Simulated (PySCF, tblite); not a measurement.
# C5H8BCl2P: geometry, infrared bands and NMR shifts

Wanted: the infrared bands and NMR shifts of C5H8BCl2P (`C#C/C(=C\[BH2-][PH3+])C(Cl)Cl`), by calculation.

The runs use tblite 0.8.0 and PySCF 2.14.0, with density-fitted response routines of our own; the level of theory stands in each step. All values are computed, except where a source is named. Atoms are numbered from 0 throughout.

## (1) Starting geometry

17 atoms, charge 0, multiplicity 1; geometry from: force field or distance geometry start.

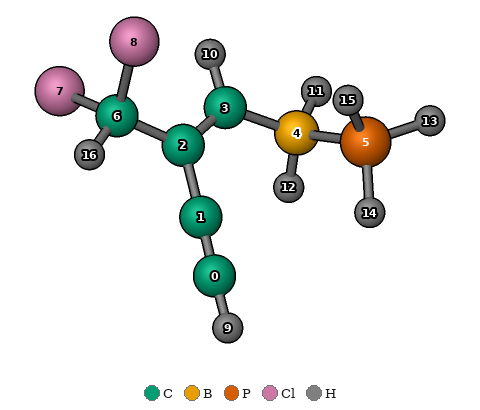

The starting geometry (carbon teal, boron amber, phosphorus orange, chlorine pink, hydrogen grey), atoms numbered.

## (2) Optimising the geometry with GFN2-xTB

Job settings and geometry (Å):

```
{"job": {"kind": "relax", "xc": "GFN2-xTB", "basis": "xTB"}, "charge": 0, "multiplicity": 1}
C      0.541200     2.553500    -0.184500
C      0.768200     1.379700    -0.216900
C      1.072700    -0.045800    -0.231600
C      0.096100    -0.947200    -0.461400
B     -1.434900    -0.616200    -0.684200
P     -2.239700    -0.011500     0.916700
C      2.490700    -0.474500    -0.021500
Cl     3.116200    -1.346200    -1.440100
Cl     2.624400    -1.522500     1.425600
H      0.316200     3.591600    -0.158200
H      0.356800    -2.006800    -0.491700
H     -2.006000    -1.600800    -1.050400
H     -1.548300     0.220300    -1.526500
H     -3.543200    -0.512200     1.002500
H     -2.272500     1.405000     0.927600
H     -1.490200    -0.463400     2.035300
H      3.145400     0.409000     0.149200
```

Command:

```
$ OMP_NUM_THREADS=1 python probes_run.py task.json out
```

This one command runs all jobs of the session in turn.

The log of the run:

```text
step      E/eV     max force
  0    -748.61751    2.003
  1    -748.67720    3.834
  2    -748.83008    0.896
  3    -748.95145    1.316
  4    -749.02092    0.888
  5    -749.04192    0.428
  6    -749.05731    0.339
  7    -749.07153    0.368
  8    -749.08140    0.268
  9    -749.08756    0.207
 10    -749.09178    0.136
 11    -749.09492    0.132
 12    -749.09726    0.111
 13    -749.09903    0.107
 14    -749.10048    0.108
 15    -749.10192    0.098
 16    -749.10351    0.110
 17    -749.10530    0.120
 18    -749.10732    0.164
 19    -749.10957    0.157
 20    -749.11201    0.177
 21    -749.11446    0.187
 22    -749.11679    0.128
 23    -749.11893    0.150
 24    -749.12098    0.120
 25    -749.12336    0.182
 26    -749.12648    0.212
 27    -749.13026    0.201
 28    -749.13434    0.253
 29    -749.13807    0.203
 30    -749.14079    0.156
 31    -749.14301    0.148
 32    -749.14525    0.109
 33    -749.14736    0.129
 34    -749.14940    0.107
 35    -749.15129    0.092
 36    -749.15280    0.084
 37    -749.15384    0.074
 38    -749.15465    0.066
 39    -749.15550    0.093
 40    -749.15664    0.126
 41    -749.15805    0.127
 42    -749.15946    0.084
 43    -749.16040    0.086
 44    -749.16101    0.092
 45    -749.16160    0.078
 46    -749.16230    0.061
 47    -749.16294    0.060
 48    -749.16340    0.045
 49    -749.16368    0.041
 50    -749.16390    0.040
 51    -749.16413    0.041
 52    -749.16434    0.037
 53    -749.16450    0.026
 54    -749.16461    0.023
 55    -749.16471    0.028
 56    -749.16481    0.030
 57    -749.16494    0.039
 58    -749.16509    0.035
 59    -749.16522    0.028
 60    -749.16532    0.033
 61    -749.16541    0.028
 62    -749.16552    0.032
 63    -749.16568    0.032
 64    -749.16588    0.033
 65    -749.16609    0.040
 66    -749.16630    0.040
 67    -749.16658    0.049
 68    -749.16699    0.061
 69    -749.16755    0.072
 70    -749.16820    0.077
 71    -749.16877    0.062
 72    -749.16923    0.050
 73    -749.16955    0.044
 74    -749.16985    0.037
 75    -749.17000    0.029
 76    -749.17012    0.019
 77    -749.17020    0.021
 78    -749.17027    0.015
 79    -749.17033    0.014
 80    -749.17037    0.014
 81    -749.17041    0.013
 82    -749.17044    0.010
 83    -749.17047    0.013
 84    -749.17050    0.016
 85    -749.17055    0.020
 86    -749.17062    0.027
 87    -749.17071    0.025
 88    -749.17079    0.022
 89    -749.17086    0.018
 90    -749.17092    0.018
 91    -749.17097    0.019
 92    -749.17101    0.018
 93    -749.17104    0.014
 94    -749.17107    0.013
 95    -749.17109    0.012
 96    -749.17112    0.017
 97    -749.17114    0.018
 98    -749.17118    0.016
 99    -749.17122    0.018
100    -749.17128    0.022
101    -749.17137    0.032
102    -749.17149    0.041
103    -749.17163    0.032
104    -749.17173    0.018
105    -749.17178    0.015
106    -749.17182    0.025
107    -749.17186    0.047
108    -749.17193    0.026
109    -749.17202    0.040
110    -749.17208    0.022
111    -749.17212    0.017
112    -749.17216    0.025
113    -749.17223    0.039
114    -749.17237    0.044
115    -749.17258    0.037
116    -749.17282    0.037
117    -749.17310    0.046
118    -749.17346    0.059
119    -749.17391    0.052
120    -749.17413    0.112
121    -749.17493    0.090
122    -749.17556    0.069
123    -749.17690    0.043
124    -749.17723    0.064
125    -749.17758    0.071
126    -749.17786    0.082
127    -749.17816    0.046
128    -749.17777    0.075
129    -749.17848    0.033
130    -749.17860    0.026
131    -749.17882    0.051
132    -749.17906    0.068
133    -749.17934    0.058
134    -749.17969    0.045
135    -749.17994    0.041
136    -749.18019    0.049
137    -749.18045    0.063
138    -749.18079    0.055
139    -749.18112    0.038
140    -749.18137    0.040
141    -749.18155    0.034
142    -749.18170    0.036
143    -749.18187    0.032
144    -749.18200    0.035
145    -749.18212    0.034
146    -749.18222    0.025
147    -749.18229    0.023
148    -749.18233    0.015
149    -749.18235    0.012
150    -749.18236    0.007
```

The steps of the relaxation: (not every step is listed)

```csv
step,energy from step 0 (eV),largest force (eV/Å)
0,0.0000,2.0030
1,-0.0597,3.8342
2,-0.2126,0.8956
3,-0.3339,1.3163
4,-0.4034,0.8878
5,-0.4244,0.4282
6,-0.4398,0.3386
7,-0.4540,0.3680
8,-0.4639,0.2684
21,-0.4969,0.1873
34,-0.5319,0.1065
47,-0.5454,0.0601
60,-0.5478,0.0328
73,-0.5520,0.0437
86,-0.5531,0.0267
99,-0.5537,0.0185
112,-0.5546,0.0253
125,-0.5601,0.0708
138,-0.5633,0.0550
145,-0.5646,0.0340
146,-0.5647,0.0247
147,-0.5648,0.0234
148,-0.5648,0.0153
149,-0.5648,0.0118
150,-0.5648,0.0073
```

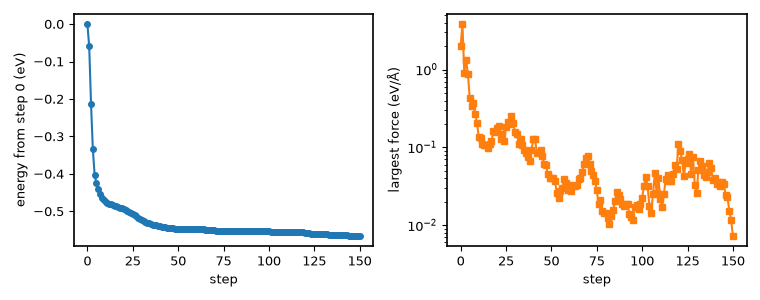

Energy and largest force along the relaxation.

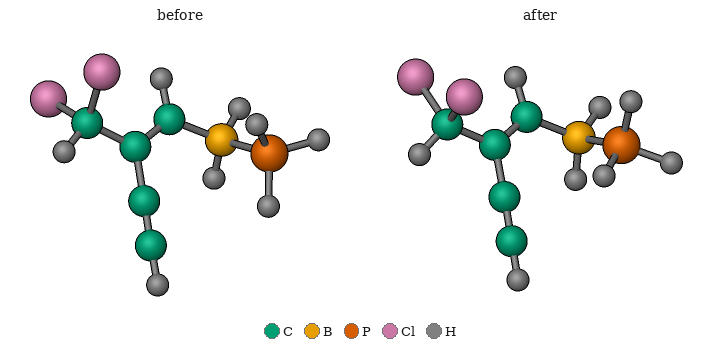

The geometry before (left) and after (right).

Distances of close pairs at the start and the end, largest changes first:

| bond | before (Å) | after (Å) | change (Å) |
| --- | --- | --- | --- |
| C1–C2 | 1.458 | 1.417 | -0.040 |
| P5–H14 | 1.417 | 1.379 | -0.038 |
| P5–H15 | 1.420 | 1.383 | -0.038 |
| B4–P5 | 1.891 | 1.925 | +0.034 |
| C3–B4 | 1.582 | 1.608 | +0.025 |
| C6–H16 | 1.113 | 1.092 | -0.021 |
| C0–H9 | 1.063 | 1.049 | -0.013 |
| P5–H13 | 1.399 | 1.387 | -0.012 |

The final coordinates are the input of the step that follows.

## (3) Harmonic vibrations with GFN2-xTB

Job settings and geometry (Å):

```
{"job": {"kind": "ir", "xc": "GFN2-xTB", "basis": "xTB"}, "charge": 0, "multiplicity": 1}
C      0.479792     2.514899    -0.171761
C      0.703013     1.337099    -0.256580
C      1.002419    -0.045643    -0.341663
C      0.069033    -0.964429    -0.626557
B     -1.481739    -0.646426    -0.906509
P     -2.081211    -0.148634     0.853642
C      2.436007    -0.360276    -0.024382
Cl     3.063843    -1.748682    -0.932259
Cl     2.578740    -0.711443     1.737746
H      0.276291     3.542998    -0.120634
H      0.412364    -1.991351    -0.670890
H     -2.122830    -1.599025    -1.216958
H     -1.667439     0.307255    -1.593723
H     -3.384686     0.237729     1.126295
H     -1.432423     0.888526     1.489105
H     -1.957455    -1.086116     1.862480
H      3.099280     0.485552    -0.217262
```

The log of the run:

```text
mode    cm-1     km/mol
  1      18.0      1.65
  2      37.9      6.04
  3      76.8      3.89
  4     108.3      1.17
  5     127.4      4.73
  6     147.1      1.08
  7     176.3      0.46
  8     220.8      4.03
  9     230.6      1.29
 10     282.5      9.95
 11     300.3      1.03
 12     340.2      3.48
 13     402.3      4.46
 14     435.5      7.37
 15     508.9      5.92
 16     535.3      7.95
 17     589.9      2.18
 18     629.8      8.62
 19     660.5     22.37
 20     694.4      1.39
 21     708.2      6.85
 22     757.9      3.21
 23     804.2      4.96
 24     854.5      1.84
 25     933.4      4.71
 26     945.3     67.12
 27     981.2    164.78
 28    1052.0     48.33
 29    1096.9      6.85
 30    1105.6     12.52
 31    1108.5     24.50
 32    1148.5     55.59
 33    1181.3     39.53
 34    1189.6     18.74
 35    1304.9      5.14
 36    1616.3      1.01
 37    2243.6      2.64
 38    2336.6    191.41
 39    2379.9    133.29
 40    2414.5    103.05
 41    2453.1     87.87
 42    2463.9    129.15
 43    2940.3      0.49
 44    3046.2     37.67
 45    3391.4      6.02
```

The strongest bands and the atoms that carry them (share of the mass-weighted mode):

```csv
cm⁻¹,km/mol,atoms
945,67.1,"H12 28 %, C3 23 %, H10 13 %, C6 11 %"
981,164.8,"H11 31 %, B4 24 %, C3 12 %"
1148,55.6,H16 92 %
2337,191.4,H13 90 %
2380,133.3,H15 89 %
2414,103.0,H14 93 %
2453,87.9,H12 92 %
2464,129.2,H11 92 %
```

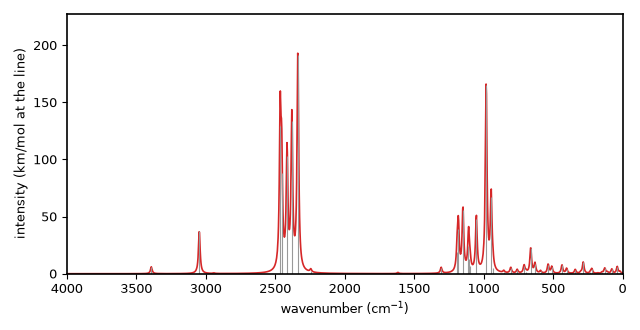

The infrared spectrum from these modes, unscaled. Lines are broadened to a width of 14 cm⁻¹ (Lorentzian).

## (4) Shielding tensors: PBE0/pcSseg-1

Settings changed since step 3:

```diff
@@ -1,2 +1,2 @@
-{"job": {"kind": "ir", "xc": "GFN2-xTB", "basis": "xTB"}, "charge": 0, "multiplicity": 1}
+{"job": {"kind": "nmr", "xc": "PBE0", "basis": "pcSseg-1"}, "charge": 0, "multiplicity": 1}
 C      0.479792     2.514899    -0.171761
```

Method: GIAO PBE0/pcSseg-1 NMR shielding, non-relativistic, gas phase.

The log of the run:

```text
coarse grid: 16352 points
cycle   1  E = -1480.8962491195  dE =  1.208e+00  |g| = 5.845e-01  |ddm| = 4.121e+00
cycle   2  E = -1480.8109073365  dE =  8.534e-02  |g| = 8.437e-01  |ddm| = 1.740e+00
cycle   3  E = -1480.9882659330  dE = -1.774e-01  |g| = 1.525e-01  |ddm| = 1.170e+00
cycle   4  E = -1480.9937969382  dE = -5.531e-03  |g| = 5.451e-02  |ddm| = 2.408e-01
cycle   5  E = -1480.9944114964  dE = -6.146e-04  |g| = 2.585e-02  |ddm| = 7.204e-02
cycle   6  E = -1480.9945569021  dE = -1.454e-04  |g| = 7.332e-03  |ddm| = 2.623e-02
cycle   7  E = -1480.9945693863  dE = -1.248e-05  |g| = 2.826e-03  |ddm| = 8.964e-03
cycle   8  E = -1480.9945715073  dE = -2.121e-06  |g| = 5.750e-04  |ddm| = 3.859e-03
final grid: 145648 points
cycle   9  E = -1481.0474821449  dE = -4.738e-05  |g| = 7.350e-03  |ddm| = 5.691e-02
cycle  10  E = -1481.0474747201  dE =  7.425e-06  |g| = 8.628e-03  |ddm| = 2.014e-02
cycle  11  E = -1481.0474941422  dE = -1.942e-05  |g| = 2.726e-03  |ddm| = 1.336e-02
cycle  12  E = -1481.0474958673  dE = -1.725e-06  |g| = 7.421e-04  |ddm| = 2.911e-03
cycle  13  E = -1481.0474959936  dE = -1.263e-07  |g| = 1.729e-04  |ddm| = 6.960e-04
cycle  14  E = -1481.0474960007  dE = -7.072e-09  |g| = 3.945e-05  |ddm| = 2.132e-04
cycle  15  E = -1481.0474960010  dE = -3.374e-10  |g| = 1.709e-05  |ddm| = 6.640e-05
converged SCF energy = -1481.0474960010

GIAO shielding tensors (ppm)
atom      isotropic    diamagn.    paramagn.     s11        s22        s33       span
  0 C       90.231     260.294    -170.063     34.780     50.322    185.591    150.810
  1 C       99.654     252.286    -152.632     -2.263      6.063    295.162    297.424
  2 C       47.364     258.329    -210.965    -66.735     71.861    136.965    203.700
  3 C       20.564     252.326    -231.762   -113.085    -11.574    186.351    299.436
  4 B      144.460     187.157     -42.697    138.047    139.957    155.376     17.329
  5 P      503.206     966.584    -463.378    478.897    488.008    542.713     63.816
  6 C      100.613     239.384    -138.771     67.455    110.741    123.644     56.189
  7 Cl     675.505    1144.492    -468.988    369.303    645.504   1011.708    642.405
  8 Cl     587.706    1145.315    -557.609    309.971    457.437    995.710    685.739
  9 H       28.417      34.534      -6.117     24.465     25.112     35.673     11.207
 10 H       23.383      29.943      -6.560     16.608     22.512     31.028     14.420
 11 H       29.822      28.326       1.496     26.191     28.750     34.525      8.335
 12 H       29.385      27.620       1.765     26.638     28.474     33.043      6.405
 13 H       28.070      27.865       0.205     23.612     23.955     36.642     13.030
 14 H       27.292      30.126      -2.834     21.766     26.987     33.124     11.359
 15 H       28.327      28.935      -0.609     23.907     25.799     35.274     11.367
 16 H       25.470      27.429      -1.959     21.385     25.063     29.961      8.576
```

Wall time 96 s (1 thread of Arm Neoverse N1, shared host); peak memory 0.96 GiB.

The references, computed at this level on geometries of the same kind, shield at (ppm): 1H TMS 31.72, 13C TMS 186.9, 31P H3PO4 318.4, 11B BF3·OEt2 100.1, 35Cl HCl 950. Their shielding less the atom's gives the shift. The references are single molecules in the gas phase, so shifts against H2O, NH3, PH3, H3PO4 or CFCl3 are not on the usual liquid scales and can be off by tens of ppm. Atoms listed in one row are averaged.

| atoms | environment | σ (ppm) | δ (ppm) | δ scaled to CDCl3 |
| --- | --- | --- | --- | --- |
| C3 | alkene CH | 20.6 | 166.4 | 160.5 |
| C2 | fully substituted alkene carbon | 47.4 | 139.6 | 134.3 |
| C0 | terminal alkyne carbon | 90.2 | 96.7 | 92.5 |
| C1 | alkyne carbon | 99.7 | 87.3 | 83.3 |
| C6 | allylic sp3 CH bonded to 2 Cl | 100.6 | 86.3 | 82.3 |
| H10 | hydrogen on an alkene CH | 23.38 | 8.33 | 7.96 |
| H16 | hydrogen on an allylic sp3 CH bonded to 2 Cl | 25.47 | 6.25 | 6.00 |
| H13, H14, H15 | hydrogen on a phosphorus bonded to B | 27.90 | 3.82 | – |
| H9 | hydrogen on a terminal alkyne carbon | 28.42 | 3.30 | 3.22 |
| H11, H12 | hydrogen on a boron bonded to C, P | 29.60 | 2.11 | – |
| B4 | boron bonded to C, P, 2 H | 144.5 | -44.4 | – |
| P5 | phosphorus bonded to B, 3 H | 503.2 | -184.8 | – |
| Cl7, Cl8 | chlorine bonded to C | 632 | 318 | – |

The scaled column applies a straight-line fit of computed shieldings to shifts measured in CDCl3, with any fitted terms for Cl, Br or S neighbours (root-mean-square error 0.16 ppm for H, 1.9 ppm for C).

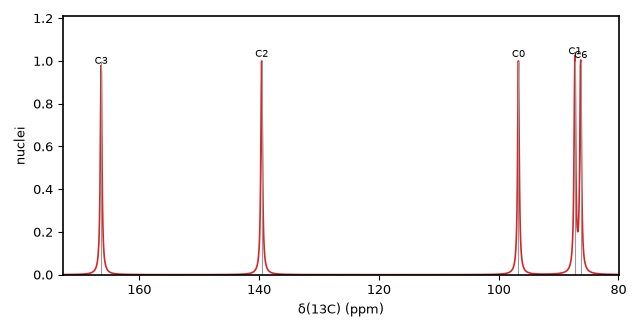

13C lines at the computed shifts, without couplings. Lines are broadened to a width of 0.32 ppm (Lorentzian).

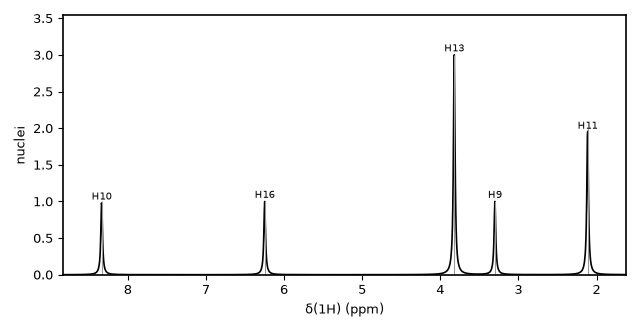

1H lines at the computed shifts, without couplings. Lines are broadened to a width of 0.02 ppm (Lorentzian).

The run also stored atomic charges by several schemes (e):

```csv
atoms,Mulliken,IAO,Hirshfeld,ESP fit
C0,-0.37,-0.24,-0.10,-0.37
C1,0.38,-0.03,-0.04,-0.07
C2,-0.28,-0.05,-0.03,0.27
C3,-0.14,-0.19,-0.08,-0.20
B4,-0.16,-0.47,-0.09,-0.06
P5,0.10,0.59,0.32,0.36
C6,-0.17,-0.09,0.04,-0.54
"Cl7, Cl8",-0.06,-0.08,-0.06,-0.03
```

Mulliken charges:

C0 -0.37; C1 0.38; C2 -0.28; C3 -0.14; B4 -0.16; P5 0.10; C6 -0.17; Cl7 -0.05; Cl8 -0.07; H9 0.04; H10 0.11; H11 0.05; H12 0.07; H13 0.09; H14 0.11; H15 0.09; H16 0.20

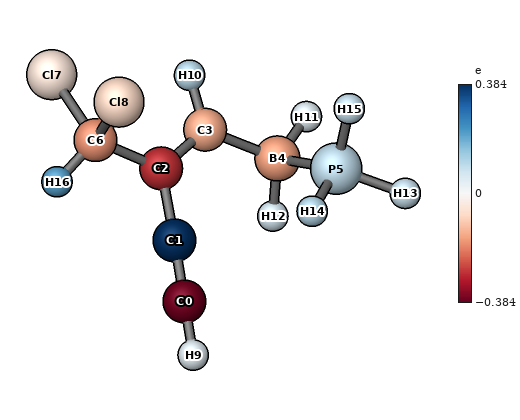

Mulliken charges, as colours on the atoms.

Mayer bond orders: C0–C1 2.37, C1–C2 1.03, C2–C3 1.78, C3–B4 0.88, B4–P5 0.73, C2–C6 0.97, C6–Cl7 1.05, C6–Cl8 1.02.

The fields below are evaluated on a grid from the run's orbitals.

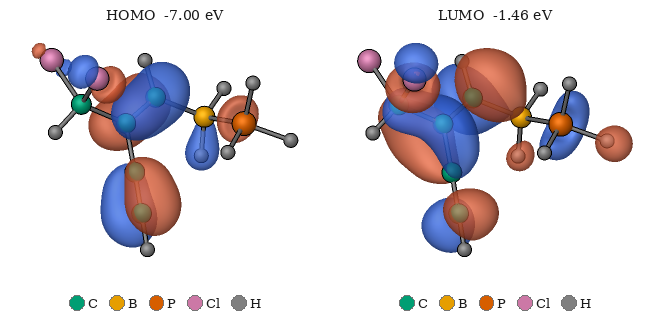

Frontier orbitals at PBE0/pcSseg-1; each surface holds 70 % of the orbital's density, blue and red mark the sign.

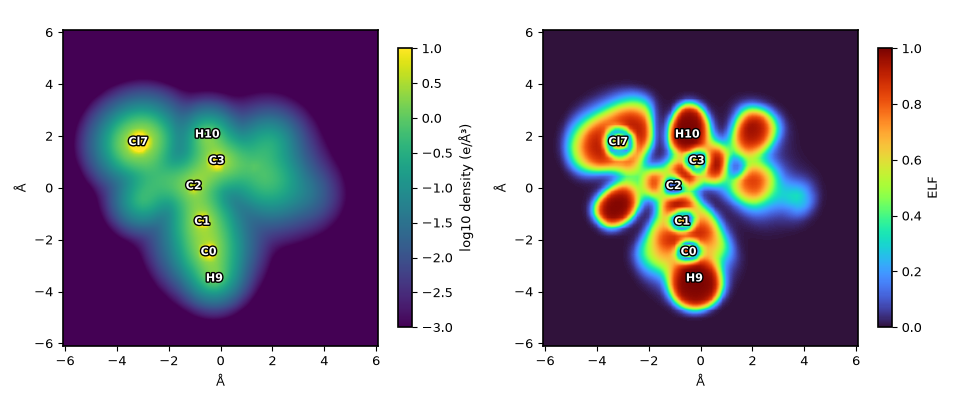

Density (left) and ELF (right) in a plane through or near 7 of the atoms.

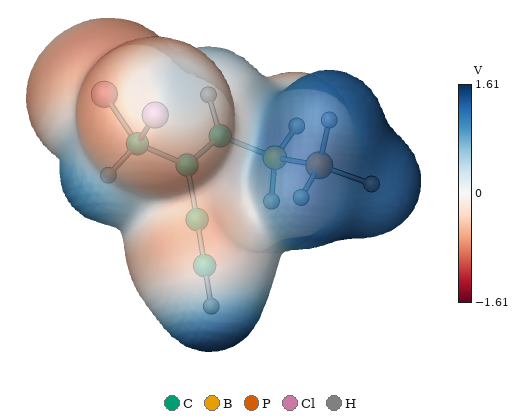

Electrostatic potential on the surface of density 0.002 e/bohr³; red is low, blue high. It runs from -0.91 to 1.61 V.

## (5) What came out

```
                                                                quantity                               value
                               strongest single infrared mode (GFN2-xTB)               2337 cm⁻¹, 191 km/mol
                                            zero-point energy (GFN2-xTB)                       67.2 kcal/mol
                                  13C shifts against TMS (PBE0/pcSseg-1)  166.4, 139.6, 96.7, 87.3, 86.3 ppm
  1H shifts against TMS (PBE0/pcSseg-1, means over atoms taken as alike)    8.33, 6.25, 3.82, 3.30, 2.11 ppm
                             11B shifts against BF3·OEt2 (PBE0/pcSseg-1)                           -44.4 ppm
                                31P shifts against H3PO4 (PBE0/pcSseg-1)                          -184.8 ppm
35Cl shifts against HCl (PBE0/pcSseg-1, means over atoms taken as alike)                             318 ppm
                                   surface potential, least and greatest                  -0.91 V and 1.61 V
```

In words: The optimisation took 150 steps and gained 0.565 eV; among the close pairs (by a distance rule), C1–C2 changed most, from 1.458 to 1.417 Å. No mode is imaginary among the 45: a minimum at this level. The strongest single mode, at 2337 cm⁻¹, moves mainly H13. GFN2-xTB is a fitted tight-binding method: band positions and strengths are rough. Its intensities can rank the bands wrongly. C6 stands next to heavy halogen, whose spin-orbit shielding this run leaves out, so the computed shift lies too far downfield, most of all for carbon beside Br or I. At PBE0/pcSseg-1: Shielding is most anisotropic at Cl7, Cl8 (span 664 ppm, paramagnetic term -513 ppm). At PBE0/pcSseg-1, counted by nearest atom on the grid, the HOMO lies on C0, C2, C3 about 22 % each; C1 9 %, the LUMO on C3 27 %; C2 16 %.
